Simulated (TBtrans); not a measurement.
# Conductance against thickness: layers of NaF(001) between Nb(100) leads

Runs of layers of NaF(001) between Nb(100) leads, by PBEsol in SIESTA and TBtrans, SZP basis; each point is a run of its own. The atoms stand where they were built, without relaxation. Both spins are treated alike. The vertical scale is logarithmic.

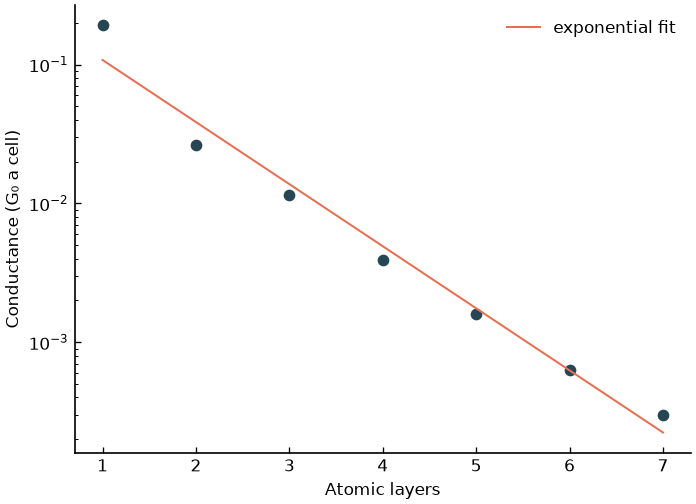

The conductance falls by a factor e for every 0.97 layers, which is a decay of β = 1.03 per layer.

Unless a measurement is named, the values are calculated.

Measured cost of this study's runs, whether or not they are used above (TBtrans, transmission, PBEsol, k-mesh 8×8×2, basis SZP, transverse mesh 16×16), all on 4 MPI ranks of Arm Neoverse V2, shared host:

| formula | atoms | wall time |
| --- | --- | --- |
| NaNb13F | 15 | 30 s |
| NaNb6F | 16 | 30 s |
| Na3Nb13F3 | 19 | 31 s |
| NaNb3F | 20 | 32 s |
| Na5Nb13F5 | 23 | 32 s |
| NaNb2F | 24 | 31 s |
| Na7Nb13F7 | 27 | 33 s |

Each time is that of one step. Some steps read the files of earlier runs, which need not all be listed here.
